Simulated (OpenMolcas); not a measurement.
**A workflow on C14H12 (trans-Stilbene)**

Aim: the energy (HF/ANO-RCC-MB), then the energy (CASSCF(10,10)/ANO-RCC-VDZ), then a single-point energy (CASPT2(10,10)/ANO-RCC-VDZ) of C14H12 (trans-Stilbene). 

Program for the calculation: OpenMolcas 26.06.

## Step 1: Starting point

C14H12: 26 atoms, total charge 0, spin state singlet. As SMILES, `C(=C\c1ccccc1)/c1ccccc1`. The shape is that of a GFN2-xTB optimisation. This is one conformer, not always the lowest.

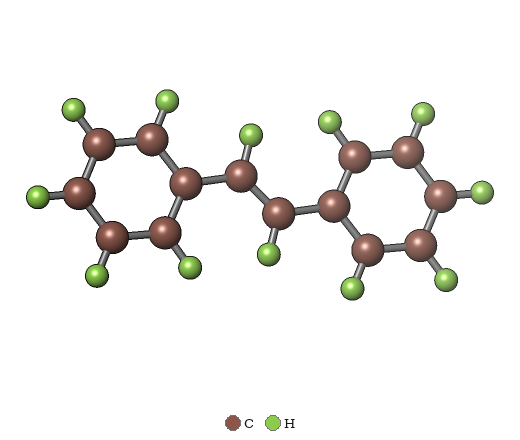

Viewed from a chosen angle; carbon brown, hydrogen green.

## Step 2: A single-point energy at HF/ANO-RCC-MB (DKH2) (run 1)

Contents of step1.inp:

```
&GATEWAY
Coord
26
bohr
C     -0.10351920    -0.58932999    -1.11524077
C      0.10913168     0.59915657     1.11178257
C     -1.83133359     2.07474921     2.36873390
C     -4.26766299     2.40422296     1.40459563
C     -6.03654113     3.82338838     2.69456048
C     -5.42493127     4.95255643     4.97697169
C     -3.01777924     4.65040812     5.95966707
C     -1.24793734     3.22993879     4.67231005
C      1.83450833    -2.06853201    -2.37100157
C      1.25062075    -3.21988545    -4.67688319
C      3.01726901    -4.64668536    -5.96136783
C      5.42103844    -4.96051218    -4.97379695
C      6.03315852    -3.83449997    -2.69008183
C      4.26794645    -2.40807800    -1.40298937
H     -1.86909032    -0.48411004    -2.14304391
H      1.87294536     0.49285947     2.14024712
H     -4.78985101     1.54127952    -0.36809975
H     -7.91120614     4.05229091     1.91795863
H     -6.81550514     6.05859424     5.98100208
H     -2.52248202     5.52448204     7.73752141
H      0.62617965     3.00377637     5.45467556
H     -0.62109629    -2.98538933    -5.46253682
H      2.52233084    -5.51796249    -7.74073395
H      6.80822969    -6.07286167    -5.97540849
H      7.90531019    -4.07147163    -1.90981391
H      4.79028565    -1.54836600     0.37099103
Basis=ANO-RCC-MB
Group=NoSym
&SEWARD
&SCF
PrOrbitals=0
```

On the command line:

```
export MOLCAS_MEM=1860
pymolcas step1.inp > step1.log
```

What it wrote, cut to the lines that bear on the results:

```text
--- Start Module: gateway ---
[...]
--- Stop Module: gateway /rc=_RC_ALL_IS_WELL_ ---
--- Start Module: seward ---
[...]
      Basis functions           82
--- Stop Module: seward /rc=_RC_ALL_IS_WELL_ ---
[...]
--- Start Module: scf ---
[...]
       Convergence after  10 Iterations
[...]
::    Total SCF energy                               -536.7127049157
[...]
      Total spin, S                                     0.0000000000
[...]
      Total electronic charge=   96.000000
      Total            charge=   -0.000000
[...]
      Dipole Moment (debye):
      Origin of the operator (angstrom)=    0.0001    0.0002   -0.0001
                   X= -9.3492E-04               Y= -2.7091E-03               Z=  4.4205E-04           Total=  2.8998E-03
      Quadrupole Moment (debye*angstrom):
[...]
--- Stop Module: scf /rc=_RC_ALL_IS_WELL_ ---
[...]
```

Wall time 50 s (1 thread of Arm Neoverse V1, shared host); peak memory 0.47 GiB.

## Step 3: The energy at CASSCF(10,10)/ANO-RCC-VDZ (DKH2, RICD fitting) (run 2)

Contents of step2.inp:

```
&GATEWAY
  COORD
  26
  bohr
  C     -0.10351920    -0.58932999    -1.11524077
  C      0.10913168     0.59915657     1.11178257
  C     -1.83133359     2.07474921     2.36873390
  C     -4.26766299     2.40422296     1.40459563
  C     -6.03654113     3.82338838     2.69456048
  C     -5.42493127     4.95255643     4.97697169
  C     -3.01777924     4.65040812     5.95966707
  C     -1.24793734     3.22993879     4.67231005
  C      1.83450833    -2.06853201    -2.37100157
  C      1.25062075    -3.21988545    -4.67688319
  C      3.01726901    -4.64668536    -5.96136783
  C      5.42103844    -4.96051218    -4.97379695
  C      6.03315852    -3.83449997    -2.69008183
  C      4.26794645    -2.40807800    -1.40298937
  H     -1.86909032    -0.48411004    -2.14304391
  H      1.87294536     0.49285947     2.14024712
  H     -4.78985101     1.54127952    -0.36809975
  H     -7.91120614     4.05229091     1.91795863
  H     -6.81550514     6.05859424     5.98100208
  H     -2.52248202     5.52448204     7.73752141
  H      0.62617965     3.00377637     5.45467556
  H     -0.62109629    -2.98538933    -5.46253682
  H      2.52233084    -5.51796249    -7.74073395
  H      6.80822969    -6.07286167    -5.97540849
  H      7.90531019    -4.07147163    -1.90981391
  H      4.79028565    -1.54836600     0.37099103
  BASIS=ANO-RCC-MB
  GROUP=NoSym

&SEWARD

&RASSCF
  FILEORB=$CurrDir/step1.ScfOrb
  SPIN=1
  NACTEL=10 0 0
  INACTIVE=43
  RAS2=10
  ORBLISTING=Nothing
>>> COPY $Project.RunFile RUNFIL1
>>> COPY $Project.RasOrb INPORB

&GATEWAY
  COORD
  26
  bohr
  C     -0.10351920    -0.58932999    -1.11524077
  C      0.10913168     0.59915657     1.11178257
  C     -1.83133359     2.07474921     2.36873390
  C     -4.26766299     2.40422296     1.40459563
  C     -6.03654113     3.82338838     2.69456048
  C     -5.42493127     4.95255643     4.97697169
  C     -3.01777924     4.65040812     5.95966707
  C     -1.24793734     3.22993879     4.67231005
  C      1.83450833    -2.06853201    -2.37100157
  C      1.25062075    -3.21988545    -4.67688319
  C      3.01726901    -4.64668536    -5.96136783
  C      5.42103844    -4.96051218    -4.97379695
  C      6.03315852    -3.83449997    -2.69008183
  C      4.26794645    -2.40807800    -1.40298937
  H     -1.86909032    -0.48411004    -2.14304391
  H      1.87294536     0.49285947     2.14024712
  H     -4.78985101     1.54127952    -0.36809975
  H     -7.91120614     4.05229091     1.91795863
  H     -6.81550514     6.05859424     5.98100208
  H     -2.52248202     5.52448204     7.73752141
  H      0.62617965     3.00377637     5.45467556
  H     -0.62109629    -2.98538933    -5.46253682
  H      2.52233084    -5.51796249    -7.74073395
  H      6.80822969    -6.07286167    -5.97540849
  H      7.90531019    -4.07147163    -1.90981391
  H      4.79028565    -1.54836600     0.37099103
  BASIS=ANO-RCC-VDZ
  GROUP=NoSym
  RICD

&SEWARD
>>> COPY $Project.RunFile RUNFIL2

&EXPBAS

&RASSCF
  FILEORB=$Project.ExpOrb
  SPIN=1
  NACTEL=10 0 0
  INACTIVE=43
  RAS2=10
  ORBLISTING=Nothing
  ORBAPPEAR=Compact
```

On the command line:

```
export MOLCAS_MEM=1860
pymolcas step2.inp > step2.log
```

What it wrote, cut to the lines that bear on the results:

```text
--- Start Module: gateway ---
[...]
--- Stop Module: gateway /rc=_RC_ALL_IS_WELL_ ---
[...]
      Basis functions           82
[...]
      Number of active orbitals                 10
[...]
      Spin quantum number                      0.0
[...]
      Active orbitals                           10
[...]
      Number of CSFs                         19404
[...]
      Number of root(s) required                 1
[...]
      Convergence after 36 iterations
[...]
      printout of CI-coefficients larger than  0.05 for root  1
      energy=    -536.843946
      conf/sym  1111111111     Coeff  Weight
             1  2222200000   0.89814 0.80665
            27  2222020000  -0.15964 0.02549
            37  22220u000d  -0.05586 0.00312
            43  222udud000  -0.05049 0.00255
            60  22u2du0d00  -0.06366 0.00405
            78  2u22du00d0  -0.07698 0.00593
[...]
      Natural orbitals and occupation numbers for root  1
      sym 1:   1.937883   1.924142   1.926842   1.925961   1.866965   0.135023   0.074217   0.073000   0.075795   0.060171
      ************************************************************************************************************************
      *                                                    Final results                                                     *
[...]
::    RASSCF root number  1 Total energy:   -536.84394638
[...]
      Basis functions          150
[...]
--- Start Module: expbas ---
[...]
--- Stop Module: expbas /rc=_RC_ALL_IS_WELL_ ---
--- Start Module: rasscf ---
[...]
      Convergence after 18 iterations
[...]
      Natural orbitals and occupation numbers for root  1
      sym 1:   1.943811   1.933774   1.934505   1.934156   1.885207   0.119186   0.065814   0.064642   0.066388   0.052518
      ************************************************************************************************************************
      *                                                    Final results                                                     *
[...]
::    RASSCF root number  1 Total energy:   -537.37634297
[...]
      Total electronic charge=   96.000000
      Total            charge=   -0.000000
[...]
      Dipole Moment (debye):
      Origin of the operator (angstrom)=    0.0001    0.0002   -0.0001
                   X= -7.2320E-04               Y= -3.3643E-03               Z=  1.8437E-03           Total=  3.9040E-03
      Quadrupole Moment (debye*angstrom):
[...]
--- Stop Module: rasscf /rc=_RC_ALL_IS_WELL_ ---
[...]
```

Run time: 98 s. Hardware: 1 thread of Arm Neoverse V1, shared host; peak memory 0.47 GiB.

## Step 4: The energy at CASPT2(10,10)/ANO-RCC-VDZ (DKH2, RICD fitting, ipea shift 0.25 Eh, pt2 variant SS) (run 3)

Contents of step3.input:

```
* C14H12 CASPT2

&GATEWAY
 Coord
 26
 bohr
 C     -0.10351920    -0.58932999    -1.11524077
 C      0.10913168     0.59915657     1.11178257
 C     -1.83133359     2.07474921     2.36873390
 C     -4.26766299     2.40422296     1.40459563
 C     -6.03654113     3.82338838     2.69456048
 C     -5.42493127     4.95255643     4.97697169
 C     -3.01777924     4.65040812     5.95966707
 C     -1.24793734     3.22993879     4.67231005
 C      1.83450833    -2.06853201    -2.37100157
 C      1.25062075    -3.21988545    -4.67688319
 C      3.01726901    -4.64668536    -5.96136783
 C      5.42103844    -4.96051218    -4.97379695
 C      6.03315852    -3.83449997    -2.69008183
 C      4.26794645    -2.40807800    -1.40298937
 H     -1.86909032    -0.48411004    -2.14304391
 H      1.87294536     0.49285947     2.14024712
 H     -4.78985101     1.54127952    -0.36809975
 H     -7.91120614     4.05229091     1.91795863
 H     -6.81550514     6.05859424     5.98100208
 H     -2.52248202     5.52448204     7.73752141
 H      0.62617965     3.00377637     5.45467556
 H     -0.62109629    -2.98538933    -5.46253682
 H      2.52233084    -5.51796249    -7.74073395
 H      6.80822969    -6.07286167    -5.97540849
 H      7.90531019    -4.07147163    -1.90981391
 H      4.79028565    -1.54836600     0.37099103
 Basis
 ANO-RCC-VDZ
 Group
 NoSym
 RICD

&SEWARD

&RASSCF
 FileOrb
 $CurrDir/step2.RasOrb
 Spin
 1
 Nactel
 10 0 0
 Inactive
 43
 Ras2
 10
 OrbListing
 Nothing
 OrbAppear
 Compact

&CASPT2
 Imaginary
 0.2
```

On the command line:

```
export MOLCAS_MEM=1860
pymolcas step3.input > step3.log
```

What it wrote, cut to the lines that bear on the results:

```text
--- Start Module: gateway ---
[...]
--- Stop Module: gateway /rc=_RC_ALL_IS_WELL_ ---
[...]
      Basis functions          150
[...]
--- Start Module: rasscf ---
[...]
      Number of active orbitals                 10
[...]
      Spin quantum number                      0.0
[...]
      Active orbitals                           10
[...]
      Number of CSFs                         19404
[...]
      Number of root(s) required                 1
[...]
      Convergence after  6 iterations
[...]
      printout of CI-coefficients larger than  0.05 for root  1
      energy=    -537.376343
      conf/sym  1111111111     Coeff  Weight
             1  2222200000  -0.91003 0.82815
            27  2222020000   0.15065 0.02269
            37  22220u000d   0.05509 0.00303
            60  22u2du0d00   0.07065 0.00499
            78  2u22du00d0   0.05567 0.00310
            87  u222d20000   0.05300 0.00281
[...]
      Natural orbitals and occupation numbers for root  1
      sym 1:   1.943813   1.933776   1.934508   1.934163   1.885213   0.119181   0.065807   0.064637   0.066387   0.052514
      ************************************************************************************************************************
      *                                                    Final results                                                     *
[...]
::    RASSCF root number  1 Total energy:   -537.37634297
[...]
      Total electronic charge=   96.000000
      Total            charge=   -0.000000
[...]
      Dipole Moment (debye):
      Origin of the operator (angstrom)=    0.0001    0.0002   -0.0001
                   X= -7.1966E-04               Y= -3.3631E-03               Z=  1.8470E-03           Total=  3.9038E-03
      Quadrupole Moment (debye*angstrom):
[...]
--- Stop Module: rasscf /rc=_RC_ALL_IS_WELL_ ---
[...]
--- Start Module: caspt2 ---
[...]
      E2 (Variational):          -1.1057532060
      Total energy:            -538.4820961716
[...]
      Reference weight:           0.69815
[...]
::    CASPT2 Root  1     Total energy:   -538.48209617
[...]
--- Stop Module: caspt2 /rc=_RC_ALL_IS_WELL_ ---
[...]
```

Run time: 51 s. Hardware: 1 thread of Arm Neoverse V1, shared host; peak memory 0.15 GiB.

## Step 5: Results

```
                                                        quantity          value
                              run 1, HF/ANO-RCC-MB: total energy  -536.71270 Eh
                             run 1, HF/ANO-RCC-MB: dipole moment         0.00 D
                               run 1, HF/ANO-RCC-MB: HOMO energy       -9.03 eV
                               run 1, HF/ANO-RCC-MB: LUMO energy        1.46 eV
                             run 1, HF/ANO-RCC-MB: HOMO–LUMO gap       10.49 eV
                  run 2, CASSCF(10,10)/ANO-RCC-VDZ: total energy  -537.37634 Eh
run 2, CASSCF(10,10)/ANO-RCC-VDZ: dipole moment (CASSCF density)         0.00 D
                  run 3, CASPT2(10,10)/ANO-RCC-VDZ: total energy  -538.48210 Eh
run 3, CASPT2(10,10)/ANO-RCC-VDZ: dipole moment (CASSCF density)         0.00 D
```
